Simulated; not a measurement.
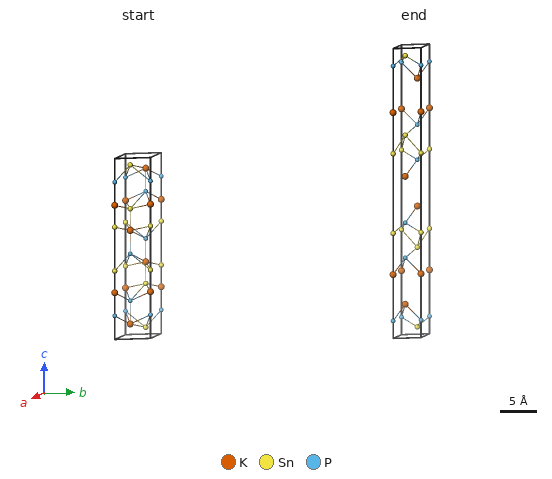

The structure of solid KSnP (built on the YOF-166 type type) before (left) and after (right) a relaxation, at one scale.

Style: ball-and-stick. Shown: the conventional cell (3 times the calculation's cell), slightly off an axis. Lengths and directions refer to the drawn axes.

The calculation used DFT, PBEsol, plane waves, PAW. Settings: plane-wave cutoff 420 eV; k-point mesh 6 × 6 × 6; occupations fermi dirac; smearing width 0.03 eV; no spin polarisation; cell and atoms relaxed; force threshold 0.01 eV/Å; at most 120 steps.

> Describe what moved and what it gained.

After 30 accepted moves (33 points after the start) the energy has fallen by 6.804 eV per cell of the calculation. The largest force component goes from 1.6 to 0.0028 eV/Å. Pressure: −1.75 GPa at the start and −0.02 GPa at the end. The SCF was repeated 3 times at an unchanged geometry on a basis and grid sized afresh for the cell, which shifted the energy by 51.9 meV per cell of the calculation at most. The largest moves relative to the cell, 2.86 Å, are those of P atoms. Largest moves by element: P 2.86 Å, K 1.55 Å, Sn 0.66 Å. The volume changes by −2.1 %, with a = b 5.121 → 4.004 Å (−21.8 %), c 25.485 → 40.831 Å (+60.2 %). Among the contacts that change: K–P 3.260 → 6.541 Å, K–Sn 3.069 → 5.806 Å, K–Sn 3.050 → 4.113 Å, P–Sn 3.666 → 2.634 Å. Bonds break: K–P (3.26 → 6.54 Å), K–Sn (3.05 → 4.11 Å), K–Sn (3.07 → 5.81 Å). Bond angles that change, for instance: P–K–P 102.7° → 78.9°, K–P–K 102.7° → 78.9°. The space group stays R-3m (No. 166).

The PBEsol relaxation behind this (6 atoms in its input) took 2 min on 2 threads of AMD EPYC 7R13 (Zen 3), with a peak memory of 0.77 GiB. The command was `dft run input.yaml --threads 2 --pin off --max-ram 20275MiB --backend cpu --events-out ev --progress --plain --runs-dir out`. The host was shared, and the program was a development build.
